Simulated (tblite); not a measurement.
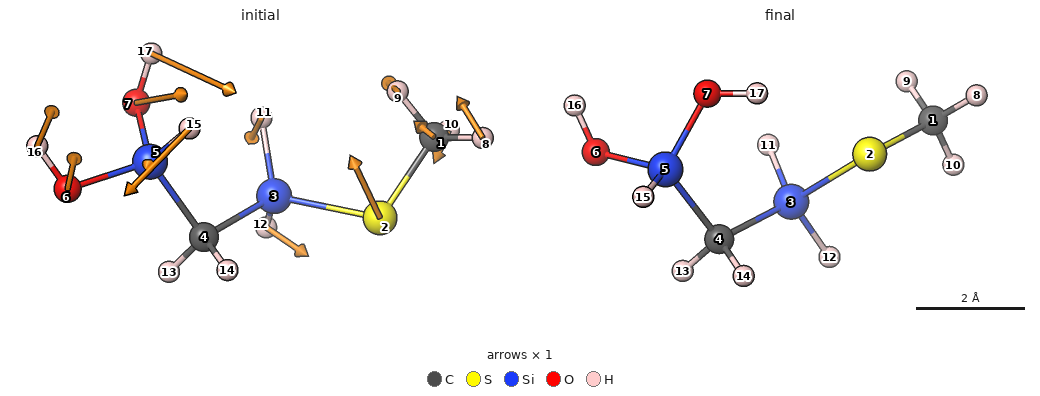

The structure of C₂H₁₀O₂SSi₂ before (left) and after (right) a relaxation, at one scale. The orange arrows give the displacements, at their true length.

A ball-and-stick model, seen at a tilt.

Theory: GFN2-xTB geometry optimisation, gas phase (tblite 0.8.0). 

Describe what moved and what it gained.

The largest move after the best rigid fit is that of H17, 2.47 Å. By element the largest moves are H 2.47 Å, O 2.01 Å, S 1.47 Å, C 0.62 Å, Si 0.30 Å. Some distances before and after: Si5–O7 1.737 → 1.627 Å, Si5–O6 1.706 → 1.623 Å, O6–H16 0.999 → 0.953 Å, S2–Si3 2.117 → 2.161 Å. Bond angles that change, for instance: Si5–O7–H17 109.8° → 120.0°, C1–S2–Si3 108.9° → 99.7°, Si5–O6–H16 110.0° → 118.7°. Among other motions, groups turn about Si5–O7 by about 90°, C4–Si5 by about 70°, Si3–C4 by about 50°. After 285 geometry steps the energy has fallen by 20.6 kcal/mol. The run took 11 s on 1 thread of Intel(R) Xeon(R) Processor @ 2.50GHz, on a shared host.
